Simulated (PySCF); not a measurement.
## C$_{3}$H$_{6}$F$_{2}$O$_{2}$Si: excited-state calculation

- system: C$_{3}$H$_{6}$F$_{2}$O$_{2}$Si, SMILES O=C(CC(F)F)O[SiH3]
- method: TDDFT PBE0/def2-SVPD, vertical, gas phase, core orbitals frozen in the response (PySCF 2.14.0)

The geometry comes from this level: GFN2-xTB.

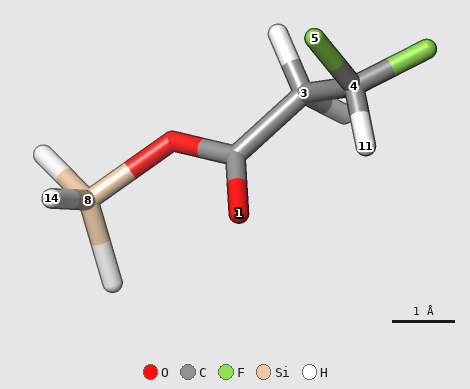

**Figure 1.** The input geometry (stick view, seen at a tilt; atoms are numbered from 1 in the order of the input). Bond lengths as drawn: C–C 1.52 Å, C–F 1.35 to 1.36 Å, C–H 1.09 to 1.10 Å, C–O 1.20 to 1.31 Å, H–Si 1.45 to 1.46 Å and O–Si 1.68 Å.

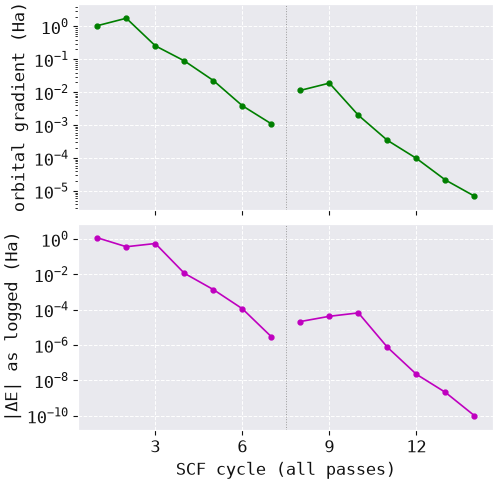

**Figure 2.** Convergence of the self-consistent field: orbital gradient and size of the energy change against the SCF cycle. The dotted line marks the change from a coarse to the final integration grid. The first 7 cycles use a coarse grid, the final grid takes over at cycle 8, and the field converges after 14 cycles in all.

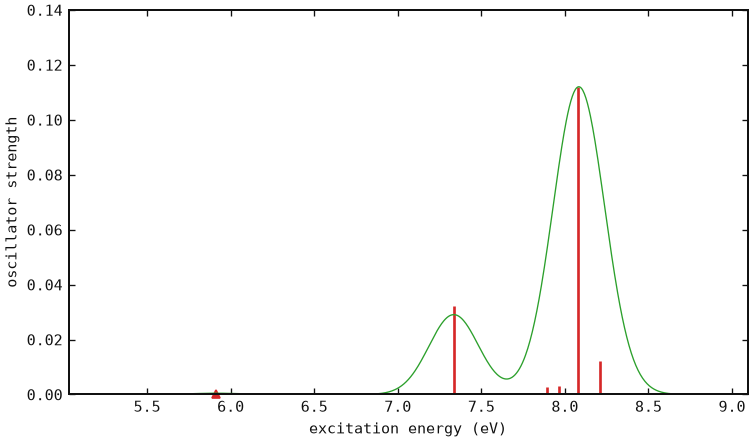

**Figure 3.** Computed excitations as sticks (degenerate states added up, dark ones marked on the axis), with a Gaussian envelope of 0.35 eV full width at half maximum, scaled to the tallest. Of the 6 states the lowest lies at 5.91 eV (f = 0.001); the strongest line is at 8.08 eV, or 153 nm (f = 0.112).

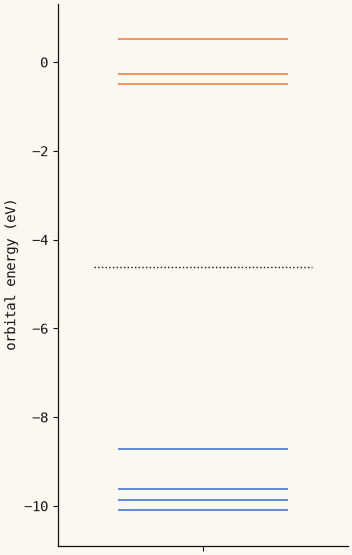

**Figure 4.** Orbital energies near the frontier; the dotted line parts filled from empty levels, and levels within 0.02 eV of each other stand side by side. Highest filled −8.72 eV, lowest empty −0.49 eV, 8.23 eV apart.

The input and output of the run follow.

**Input file**
```
{"job": {"kind": "uv", "xc": "PBE0", "basis": "def2-SVPD", "nstates": 6, "ntriplets": 2}, "charge": 0, "multiplicity": 1}
O      0.332295    -0.659103    -0.910321
C      0.195934    -0.232287     0.203885
C     -1.138553    -0.171878     0.927427
C     -2.284395    -0.038974    -0.063705
F     -2.405428     1.242450    -0.481886
F     -3.465046    -0.353174     0.522884
O      1.191024     0.213729     0.936333
Si     2.769710     0.261891     0.376054
H     -1.270092    -1.100630     1.488145
H     -1.144008     0.663542     1.629328
H     -2.156863    -0.677427    -0.950465
H      3.187738    -1.099666     0.067852
H      3.370163     0.814955     1.580090
H      2.816844     1.136100    -0.787739
```

The first line tells a small driver script what to run in PySCF; the rest is the geometry in Å.

Command:
```bash
OMP_NUM_THREADS=1 python <driver script> task.json out
```

**Output**
```
coarse grid: 12952 points
cycle   1  E = -756.2667200660  dE =  1.190e+00  |g| = 1.055e+00  |ddm| = 5.479e+00
cycle   2  E = -755.8965035044  dE =  3.702e-01  |g| = 1.777e+00  |ddm| = 4.284e+00
cycle   3  E = -756.4596041427  dE = -5.631e-01  |g| = 2.586e-01  |ddm| = 2.998e+00
cycle   4  E = -756.4712426378  dE = -1.164e-02  |g| = 9.016e-02  |ddm| = 3.950e-01
cycle   5  E = -756.4726326931  dE = -1.390e-03  |g| = 2.285e-02  |ddm| = 1.217e-01
cycle   6  E = -756.4727466992  dE = -1.140e-04  |g| = 3.919e-03  |ddm| = 3.427e-02
cycle   7  E = -756.4727496607  dE = -2.962e-06  |g| = 1.106e-03  |ddm| = 6.028e-03
final grid: 123408 points
cycle   8  E = -756.5821837176  dE = -2.149e-05  |g| = 1.147e-02  |ddm| = 1.024e-01
cycle   9  E = -756.5821411521  dE =  4.257e-05  |g| = 1.906e-02  |ddm| = 3.710e-02
cycle  10  E = -756.5822074846  dE = -6.633e-05  |g| = 2.012e-03  |ddm| = 2.434e-02
cycle  11  E = -756.5822082363  dE = -7.517e-07  |g| = 3.496e-04  |ddm| = 2.521e-03
cycle  12  E = -756.5822082585  dE = -2.216e-08  |g| = 9.893e-05  |ddm| = 6.414e-04
cycle  13  E = -756.5822082606  dE = -2.096e-09  |g| = 2.182e-05  |ddm| = 1.826e-04
cycle  14  E = -756.5822082607  dE = -1.005e-10  |g| = 7.065e-06  |ddm| = 4.328e-05
converged SCF energy = -756.5822082607

Static polarisability (au): isotropic 69.495, principal 59.312 65.835 83.337

Singlet excitations
state   eV       nm        f      main configurations
  1   5.9134    209.7   0.00051   H->L 0.97
  2   7.3351    169.0   0.03217   H->L+1 0.91
  3   7.8954    157.0   0.00273   H-1->L+1 0.62, H-2->L 0.18, H-3->L 0.09
  4   7.9623    155.7   0.00323   H-2->L 0.46, H-1->L+1 0.33, H-3->L 0.12
  5   8.0784    153.5   0.11205   H-1->L 0.66, H->L+2 0.15
  6   8.2094    151.0   0.01208   H-3->L 0.59, H-2->L 0.26

Triplet excitations (Tamm-Dancoff, eV): 5.3804 6.2144
```

**Summary**

- outcome: converged
- total energy: −756.582208 hartree
- HOMO: −8.72 eV
- LUMO: −0.49 eV
- dipole moment: 3.00 D
- mean polarisability: 69.49 a.u.
- lowest singlet excitation: 5.91 eV
- hardware: 1 CPU thread, shared host
- wall time: 36 s
- peak memory: 0.95 GiB

Hardware: one thread of Arm Neoverse V1. The machine was shared with other jobs.
